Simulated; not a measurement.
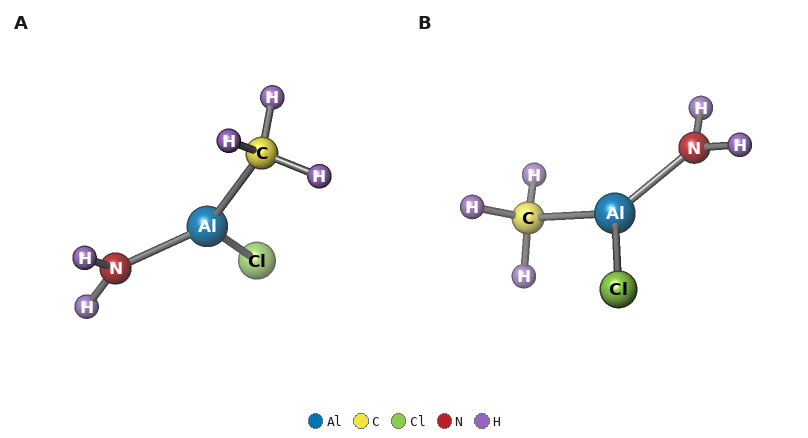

Atoms fade into the background with distance from the viewer. Computed geometry: PBE0-D4/def2-TZVP optimisation.

Can A be turned into B by a rotation alone?

Answer. Yes. They are the same structure, CH5AlClN, seen from two directions. With point group Cs it is achiral, so its mirror image would be the same too.

The PBE0-D4/def2-TZVP relaxation behind this (9 atoms in its input) took 16 s on 8 threads of Intel Xeon 6975P-C. The host was shared, and the program was a development build.
